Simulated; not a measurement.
# RbAl2W3: one candidate of a structure search

The task: take a trial cell of RbAl2W3 to zero force and stress.

Program: an electronic-structure code. Level of theory: DFT PBE, scalar-relativistic, plane waves, PAW. These are calculated values, not measurements.

## Step 1: Starting point

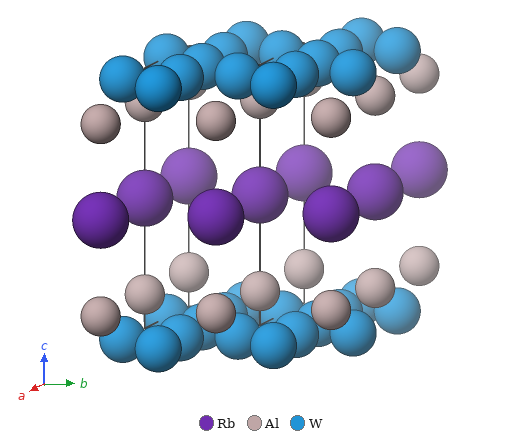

The starting structure, seen slightly off an axis (rubidium purple, aluminium light grey, tungsten blue). 2×2×1 cells are drawn. Atoms on the faces are drawn again on the opposite ones.

Structure file:

```cif
data_structure
_symmetry_space_group_name_H-M 'P6/mmm'
_symmetry_Int_Tables_number 191
_cell_length_a 4.1181
_cell_length_b 4.1181
_cell_length_c 9.4228
_cell_angle_alpha 90.000
_cell_angle_beta 90.000
_cell_angle_gamma 120.000
_cell_volume 138.39
loop_
_atom_site_label
_atom_site_type_symbol
_atom_site_symmetry_multiplicity
_atom_site_Wyckoff_symbol
_atom_site_fract_x
_atom_site_fract_y
_atom_site_fract_z
_atom_site_occupancy
Rb1 Rb 1 b 0.00000 0.00000 0.50000 1
Al1 Al 2 e 0.00000 0.00000 0.13057 1
W1 W 3 f 0.50000 0.00000 0.00000 1
```

The cell is invented: random cell by space group and Wyckoff sites (P6/mmm, No. 191). Its size is a rough estimate.

## Step 2: A first look at the guess

The input, input.yaml:

```yaml
crystal:
  lattice:
    - [4.11812851, 0.0, 0.0]
    - [-2.05906425, 3.5664039, 0.0]
    - [0.0, 0.0, 9.42282737]
  atoms:
    - { symbol: Rb, position: [0.0, 0.0, 0.5] }
    - { symbol: Al, position: [0.0, 0.0, 0.13056626] }
    - { symbol: Al, position: [0.0, 0.0, 0.86943374] }
    - { symbol: W, position: [0.5, 0.0, 0.0] }
    - { symbol: W, position: [0.0, 0.5, 0.0] }
    - { symbol: W, position: [0.5, 0.5, 0.0] }
basis:
  ecutwfc: 420
kpoints:
  mp_grid: { grid: [6, 6, 2] }
hamiltonian:
  xc: pbe
scf:
  occupations: { method: gaussian, width: 0.1 }
  lower_state_search: "off"
output:
  forces: true
  stress: true
  eigenvalues: true
```

Launch:

```bash
$ dft run input.yaml --threads 1 --pin off --max-ram 2560MiB --backend cpu --events-out ev --progress --plain --runs-dir out
```

The program printed (excerpt; [...] marks lines left out):

```text
Warning: RAYON_NUM_THREADS=1 ignored (pool sized by the plan → 1); use --threads N
[...]
Pseudopotentials: kind: paw
Pseudopotential: Rb, paw, valence charge 9, recommended cutoff 420 eV (normal), Rb.paw
Pseudopotential: Al, paw, valence charge 3, recommended cutoff 420 eV (normal), Al.paw
Pseudopotential: W, paw, valence charge 14, recommended cutoff 420 eV (normal), W.paw
Functional definition: PBE
[...]
Crystal: 6 atoms, lattice volume = 138.392 Å³
Basis set: ecut = 420 eV, 2683 PW (Γ), exchange–correlation on 60×60×128 points (8 copies of the dense FFT grid, shifted against one another)
Bands: 35, of which v1, the nominal top of the filled ones, is band 29 counted from 1 (28 counted from 0)
Symmetry: 24 space group operations
[...]
SCF converged after 9 iterations
Free energy (F): -35468.459954 eV
[...]
E sigma→0 (E₀):  -35468.445896 eV
Entropy (-TS):   -0.028114 eV (-4.686 meV/atom)
Fermi energy:    11.211948 eV
[...]
--- Forces (eV/Å), atoms counted from 1 ---
  atom   1  Rb     0.00000000     0.00000000     0.00000000
  atom   2  Al    -0.00000000     0.00000000     8.01890150
  atom   3  Al    -0.00000000     0.00000000    -8.01890150
  atom   4  W     -0.00000000     0.00000000     0.00000000
  atom   5  W     -0.00000000     0.00000000     0.00000000
  atom   6  W      0.00000000     0.00000000     0.00000000
[...]
--- Stress (GPa, compression-positive) ---
      140.403591       0.000000       0.000000
        0.000000     140.403591       0.000000
        0.000000       0.000000      23.784062
  P = ⅓ Tr σ = 101.5304 GPa (1015.304 kbar)
--- Band table (eV; the first three rows and the last of 14) ---
[...]
```

Wall time 5.6 s (1 thread of Intel Xeon Platinum 8259CL at 2.50GHz (Skylake/Cascade Lake), shared host); peak memory 0.44 GiB.

The probe gives pressure 101.5 GPa, largest force 8.02 eV/Å, gap on this mesh none (metal). A cheap, loose relaxation comes first.

(Continued in part 2 of 3.)
